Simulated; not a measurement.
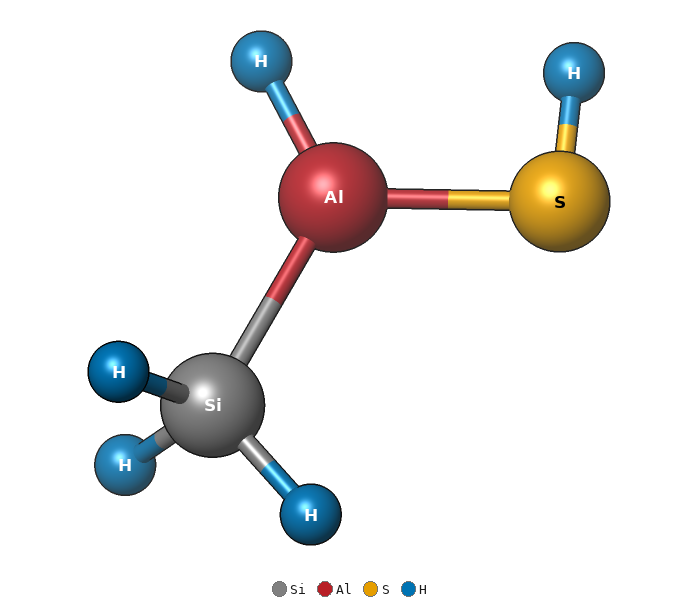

(Drawn from a calculation with the program.)

Ball-and-stick drawing of a structure.

Q: Count the atoms of each element.

A: AlH₅SSi, 8 atoms: 1 aluminium, 5 hydrogen, 1 sulfur and 1 silicon.

Q: What is the point group of this geometry?

A: Cs.

Q: Name some functional groups or characteristic bonds that it holds.

A: Among them: Si–H bond.

Q: How many atoms are distinct by symmetry?

A: 7: 1 Si, 1 Al, 1 S, 1 H, 2 H, 1 H, 1 H.

Q: Count the bonded pairs by element.

A: 3 Si–H, 1 Al–Si, 1 Al–S, 1 Al–H, 1 S–H.

Run time: the PBE0-D4/def2-TZVP relaxation behind this (8 atoms in its input) needed 45 s on 2 threads of Arm Neoverse V1. The host was shared, and the program was a development build.
